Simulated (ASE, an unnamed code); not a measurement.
# CdS(110)/AlN(11-20) interface (296 atoms): cheaper and dearer calculations compared, part 3 of 3

Aim: see how far forces, energy, pressure and gap of CdS(110)/AlN(11-20) interface (296 atoms) move when the settings change, and what each change costs. A setting counts as converged where the r.m.s. difference of forces stays under 1 % of the r.m.s. force.

unnamed code; Kohn-Sham DFT, PBE, PAW (set soft_2), plane waves.

The cell: 36 Cd, 36 S, 112 Al and 112 N. The host structure and its lattice constant were typed by rule, without a check against the phase diagram. The Brillouin zone is sampled at Γ only, in a cell whose shortest periodic width is 10 Å.

So far, spacing of highest filled and lowest empty level: step 8 (the reference in detail) 0.600.

**9. Distances and neighbours**

Bonds and neighbours are counted at the geometry of the runs.

Density 3.49 g/cm³, 15.73 Å³ an atom.

g(r), total and by pair (bins of 0.2 Å):

```tsv
r (Å)	total	Al-Al	Al-N	Al-Cd	Al-S	N-N	N-Cd
1.80	2.96	0.00	10.35	0.00	0.00	0.00	0.00
2.00	1.95	0.00	6.80	0.00	0.00	0.00	0.00
2.20	0.00	0.00	0.00	0.00	0.00	0.00	0.00
2.40	0.18	0.00	0.00	0.00	0.00	0.00	0.00
2.60	0.66	0.00	0.00	0.00	0.00	0.00	0.00
2.80	0.00	0.00	0.00	0.00	0.00	0.00	0.00
3.00	3.29	11.05	0.45	0.05	0.05	10.90	0.05
3.20	2.39	6.75	1.25	0.14	0.14	6.90	0.31
3.40	0.10	0.00	0.00	0.36	0.40	0.00	0.16
3.60	2.62	0.00	8.90	0.25	0.21	0.00	0.14
3.80	0.15	0.00	0.20	0.13	0.13	0.00	0.35
4.00	0.26	0.00	0.00	0.11	0.11	0.00	0.14
4.20	0.66	0.02	0.00	0.24	0.26	0.03	0.11
4.40	2.48	4.19	4.17	0.26	0.24	4.17	0.28
4.60	0.08	0.00	0.05	0.21	0.17	0.00	0.17
4.80	2.11	0.00	5.03	0.32	0.38	0.00	0.28
5.00	0.50	1.28	0.00	0.31	0.31	1.28	0.41
5.20	0.20	0.19	0.00	0.38	0.36	0.19	0.47
5.40	2.21	7.26	0.00	0.47	0.42	7.24	0.27
5.60	0.70	0.00	1.81	0.47	0.50	0.00	0.50
5.80	1.33	1.46	2.07	0.38	0.38	1.49	0.37
6.00	1.28	3.14	0.83	0.37	0.38	3.11	0.46
6.20	1.17	1.60	1.83	0.39	0.35	1.60	0.47
6.40	1.42	0.00	3.40	0.49	0.57	0.00	0.49
6.60	0.76	0.00	2.00	0.49	0.41	0.00	0.51
6.80	0.51	0.85	0.34	0.53	0.58	0.78	0.46
7.00	1.21	1.72	1.42	0.74	0.73	1.79	0.54
7.20	0.76	0.10	0.61	0.56	0.51	0.07	0.60
```

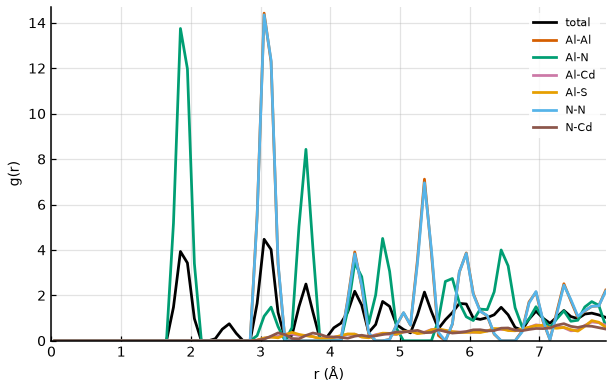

Pair distribution functions, lightly smoothed.

Bonds by pair of elements; cutoffs follow the first minimum of g(r), held within bounds set by covalent radii, and pairs that aren't listed don't count as bonded:

```tsv
pair A-B	cutoff (Å)	bonds	mean length (Å)	spread (Å)	shortest (Å)	B about A	A about B
Al-N	2.38	416	1.90	0.032	1.82	3.71	3.71
Cd-S	2.98	126	2.52	0.027	2.43	3.5	3.5
```

How many atoms have how many bonded neighbours:

```tsv
element	mean	3	4
Al	3.71	32	80
Cd	3.5	18	18
N	3.71	32	80
S	3.5	18	18
```

Bond angles, per cent of each kind in bins of 5°:

```tsv
angle (°)	Al-N-Al	N-Al-N	Cd-S-Cd	S-Cd-S
100–105	0.2	0.0	0.0	0.0
105–110	67.7	62.7	75.3	70.4
110–115	32.1	37.3	24.7	29.6
```

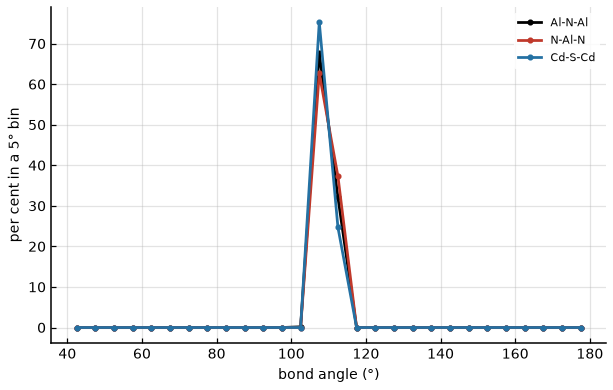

Distributions of the most common bond angles.

Bond angles (no mean is given where the spread exceeds 20°):

```tsv
angle	count	mean (°)	spread (°)
Al-N-Al	576	109	1.6
N-Al-N	576	109	1.6
Cd-S-Cd	162	109	0.9
S-Cd-S	162	110	0.9
```

Bond length by coordination (bonds to H left out):

```tsv
element	coordination	atoms	mean bond length (Å)
Al	3	32	1.89
Al	4	80	1.90
Cd	3	18	2.52
Cd	4	18	2.52
N	3	32	1.90
N	4	80	1.89
S	3	18	2.52
S	4	18	2.52
```

Rings of the network by King's shortest-path rule, up to 12 atoms, one path for each pair of neighbours; H, halogens, alkali and alkaline-earth atoms are left out, and the last column divides by all other atoms, bonded or not:

```tsv
ring size (atoms)	rings	per network atom
6	432	1.46
```

By these cutoffs 71 % of Al atoms have 4, 50 % of Cd atoms have 3 and as many 4, 71 % of N atoms have 4 and 50 % of S atoms have 3 and as many 4 bonded neighbours. The Al-N-Al angle averages 109° with a spread of 1.6°. All rings counted have 6 atoms.

A closer look about Al183, which bears the longest force: 12 atoms, nearest first, numbered in the order of the input, with positions taken from that point.

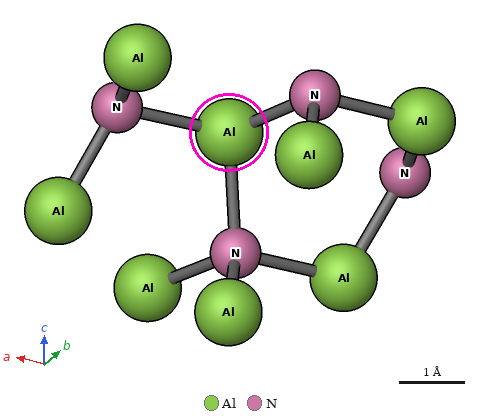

The atoms of the table, within 3.1 Å (arrows a, b, c point along x, y, z); some may hide others; the central atom is ringed.

```tsv
atom	x	y	z	distance (Å)	bonds	Löwdin charge (e)	Fx	Fy	Fz (eV/Å)
Al183	0.00	0.00	0.00	0.00	3	1.01	1.85	1.17	-1.58
N184	-0.57	1.78	0.01	1.87	3	-1.00	-0.53	-0.32	0.32
N180	-0.58	-0.89	-1.58	1.90	4	-1.03	-0.11	-0.40	0.74
N182	1.96	-0.03	0.00	1.96	3	-0.97	-1.58	0.81	0.55
Al181	-2.47	1.75	0.00	3.02	3	1.06	0.85	-0.96	0.05
Al177	-2.50	-0.93	-1.56	3.09	4	1.07	0.25	0.93	0.84
Al179	0.02	-2.68	-1.55	3.10	4	1.07	0.09	-0.14	1.46
Al123	0.02	2.70	-1.54	3.11	4	1.08	0.46	-1.47	0.70
N154	-3.11	-0.01	0.01	3.11	3	-1.02	-0.41	-0.01	0.36
Al149	2.54	-0.89	-1.55	3.11	4	1.08	0.07	0.17	0.77
Al153	2.56	1.78	-0.05	3.12	3	1.01	1.32	-2.09	-0.64
Al175	0.02	0.01	-3.12	3.12	4	1.10	0.30	-0.61	0.20
```

The column of bonds counts only the pairs Al-N within 2.38 Å, Cd-S within 2.98 Å; other neighbours, such as metal atoms beside each other in a compound, aren't counted, and periodic images can show an atom twice.

**10. Outcome**

- free energy per atom: -1463.2139 eV/atom
- density: 3.492 g/cm³
- pressure: -0.07958 GPa
- r.m.s. force component: 0.6629 eV/Å
- gap (highest filled to lowest empty level): 0.5997 eV
- wall time of the 5 DFT runs: 43 min

In words: No finished run tests a higher cutoff or a denser k-mesh on its own, so convergence there is open. Of the numerical variants, support functions low (0.10 %) stays within 1 % of the reference. Among the changes of functional, dispersion, potentials or spin set against this reference, functional RPBE moves the forces most, by 39 meV/Å r.m.s. (5.8 %). Differences between support functions and plane waves include what basis error the plane-wave run still has.

Between filled and empty levels lie 0.600 eV at Γ alone; the mesh holds the band edges only if they fold onto it, so the gap at this level can be narrower or closed, while semilocal functionals tend to narrow gaps against experiment. Forces differ by site in this geometry: Al atoms with 3 neighbours bear 2.2 eV/Å on average, against 0.92 eV/Å for those with 4. By these cutoffs 71 % of Al atoms have 4, 50 % of Cd atoms have 3 and as many 4, 71 % of N atoms have 4 and 50 % of S atoms have 3 and as many 4 bonded neighbours.

**Limits.** The geometry was built by rule, was displaced at random and isn't relaxed at this level: its force components are 0.66 eV/Å r.m.s. The stress is far from hydrostatic: its diagonal is -2.8, 1.8, 0.8 GPa, compression counted positive.

Wall times in the study that this comes from, which may hold more runs than are used here (Al28Cd9S9N28, 296 atoms), on shared hosts:

| program | run | level | k-mesh | cutoff | hardware | wall time |
| --- | --- | --- | --- | --- | --- | --- |
| ASE | building the cell | – | – | – | 1 thread of Intel Xeon at 2.80GHz (Skylake/Cascade Lake) | 1.2 s |
| unnamed code | SCF and DOS | PBE | 1×1×1 | 420 eV | 4 threads of Arm Neoverse V1 | 8.5 min |
| unnamed code | SCF and DOS | PBE, low-accuracy support functions | 1×1×1 | 420 eV | 4 threads of Arm Neoverse V1 | 9.7 min |
| unnamed code | SCF and DOS | revPBE | 1×1×1 | 420 eV | 4 threads of Arm Neoverse V1 | 8.2 min |
| unnamed code | SCF and DOS | PBE+D4 | 1×1×1 | 420 eV | 4 threads of Arm Neoverse V1 | 8.4 min |
| unnamed code | SCF and DOS | RPBE | 1×1×1 | 420 eV | 4 threads of Arm Neoverse V1 | 8.1 min |

[Logs are printed without paths, hosts, clocks, repeated set-up lines and the standing remarks that a program may print on its own settings, such as how far it seeks lower states.]

[Hosts, paths, dates, database ids (printed as entryN), source tags and the programs' standing remarks are cut or masked in the printed files.]
